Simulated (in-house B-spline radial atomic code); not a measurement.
The promethium ion Pm³⁺ in the configuration [Xe] 4f4 (high spin). It is put inside a hard spherical wall of varying radius. Computed with an in-house B-spline radial code: non-relativistic PBE, spin-polarised, spherical fractional occupations, point nucleus, hard spherical wall, basis-set limit. Wanted, and plotted below: the energy of other fillings against the starting one at the same radius, on a scale that is linear within ±10 eV and logarithmic beyond.

Against 4f4: 4d9 4f4 5s2 5p6 5f1 lies 150.7 eV above it at 9.5 bohr and never crosses it, ending at 330.3 eV at 1.46 bohr; 4d9 4f5 5s2 5p6 lies 117.2 eV above it at 9.5 bohr and never crosses it, ending at 123.2 eV at 1.46 bohr. At the tightest wall the lowest of the fillings run is 4f4; others weren't tried.

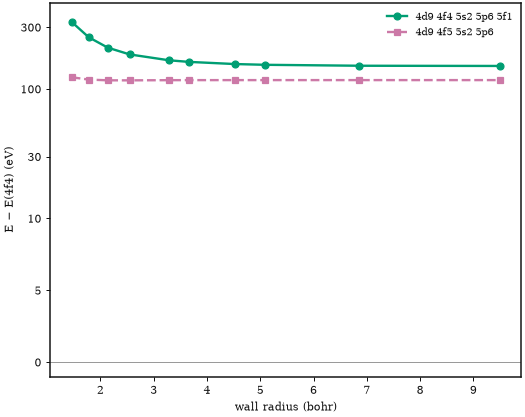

Time and hardware: 30 timed runs behind this took 0.07 to 0.13 s of wall time each (median 0.1 s), on one thread (processor not recorded).
